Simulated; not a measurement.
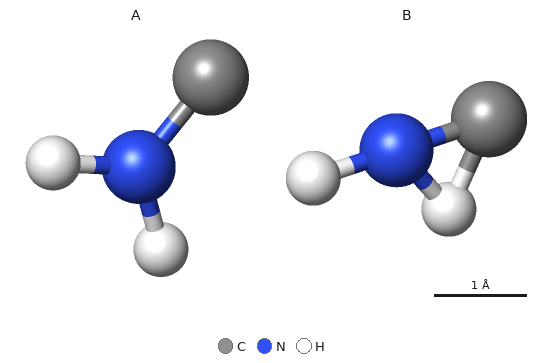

Two geometries of CH2N (charge +1), drawn at one scale. One is the start of a relaxation, the other its converged end. A ball-and-stick model, seen from a free direction.

Computed with an electronic-structure code, RKS PBE-D4/def2-SVP. (force threshold 0.03 eV/Å; at most 250 steps)

**Which of the two is the end point?**

Structure A is the relaxed one. The energy falls by 208.9 kJ/mol in 8 geometry steps. The largest force component goes from 11 to 0.012 eV/Å. The largest move after the best rigid fit is that of the C atom, 0.51 Å. By element the largest moves are C 0.51 Å, H 0.49 Å, N 0.27 Å. Some distances before and after: C–H 1.093 → 2.018 Å, C–N 1.129 → 1.255 Å, H–N 1.020 → 1.054 Å. Bonds break: C–H (1.09 → 2.02 Å). Among the angles between lasting bonds that change: C–N–H 60.9° → 121.6°, C–N–H 179.9° → 121.6°, H–N–H 119.1° → 116.8°. The run took 3.2 s on 2 threads of Arm Neoverse V1, with other jobs on the host.
